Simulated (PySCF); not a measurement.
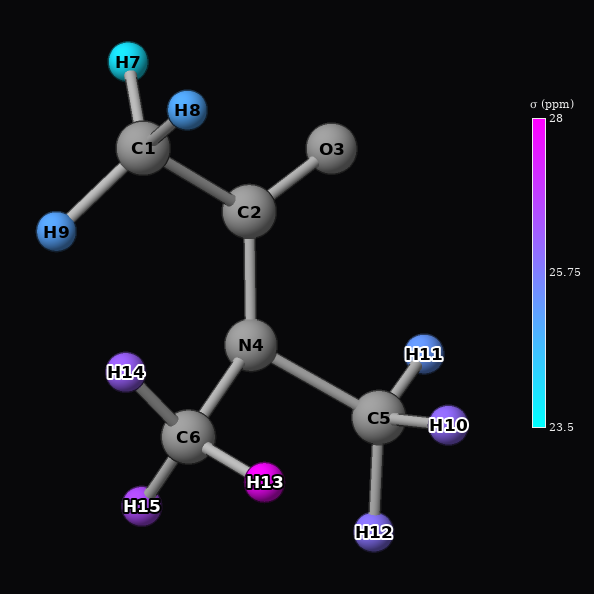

Atoms are coloured by their isotropic NMR shieldings (H only, the others grey). Geometry: a distorted geometry made from a computed GFN2-xTB structure, not a minimum. Properties computed with GIAO PBE0/pcSseg-1 NMR shielding, non-relativistic, gas phase (PySCF 2.14.0).

Which H atom is the most shielded (lowest chemical shift)?

Answer. H13 (27.84 ppm).

Which H atom is the least shielded (highest chemical shift)?

Answer. H7 (23.97 ppm).

How wide is the range of H shifts?

Answer. 3.87 ppm.

Give the isotropic NMR shieldings of the H atoms atom by atom.

```json
{"atom": "H7", "σ (ppm)": "23.97"}
{"atom": "H8", "σ (ppm)": "24.98"}
{"atom": "H9", "σ (ppm)": "25.07"}
{"atom": "H10", "σ (ppm)": "26.10"}
{"atom": "H11", "σ (ppm)": "25.30"}
{"atom": "H12", "σ (ppm)": "25.94"}
{"atom": "H13", "σ (ppm)": "27.84"}
{"atom": "H14", "σ (ppm)": "26.26"}
{"atom": "H15", "σ (ppm)": "26.63"}
```

Run time: the PBE0/pcSseg-1 NMR shielding run behind this (15 atoms in its input) needed 15 s of wall time on one thread (processor not recorded).
